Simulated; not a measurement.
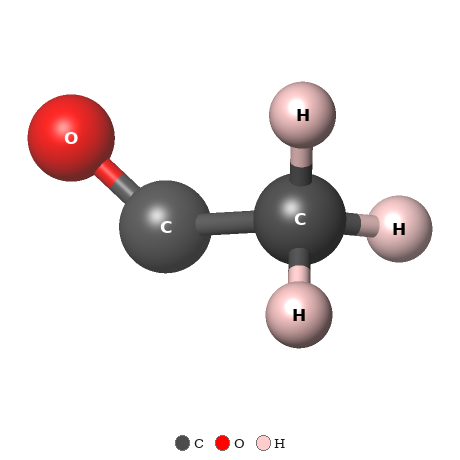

Simulated data, not a measurement (program: the program).

Rendered structure (ball-and-stick style).

State: neutral, doublet.

Describe the molecule.

It has 6 atoms: 2 carbon, 3 hydrogen and 1 oxygen (C₂H₃O). It is an open-shell species. Coordination: 1 C tetrahedral; 1 C bent.

Cost: the PBE0-D4/def2-TZVP run behind this (6 atoms in its input) took 8 s (wall time) on 2 threads of Arm Neoverse V2. The host was shared with other jobs. The program was a development build.
